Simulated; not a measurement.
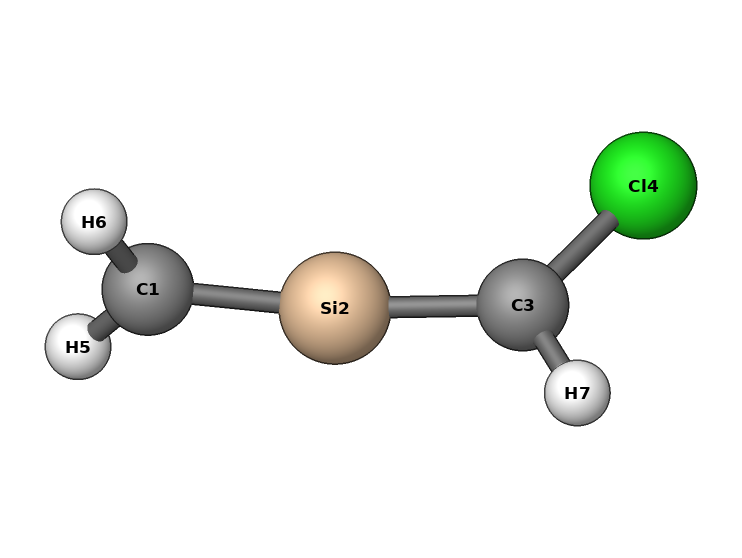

The questions are on Mulliken charges. The geometry was computed by an optimisation with PBE0-D4/def2-TZVP. No frequency run is at hand to confirm it as a minimum. Properties computed with RKS PBE0-D4/def2-TZVP.

Which atom carries the highest charge (most positive or least negative)?

Si2 (0.22 e).

And the lowest?

C1 (−0.44 e).

Give the Mulliken charges atom by atom.

```tsv
atom	value (e)
C1	−0.44
Si2	0.22
C3	−0.21
Cl4	−0.08
H5	0.17
H6	0.17
H7	0.17
```

Mulliken values depend strongly on the basis set and can even reverse the polarity of a bond.

Time and hardware: the PBE0-D4/def2-TZVP run behind this (7 atoms in its input) took 69 s (wall time) on 2 threads of AMD EPYC 7B13. The host was shared with other jobs. The program was a development build.
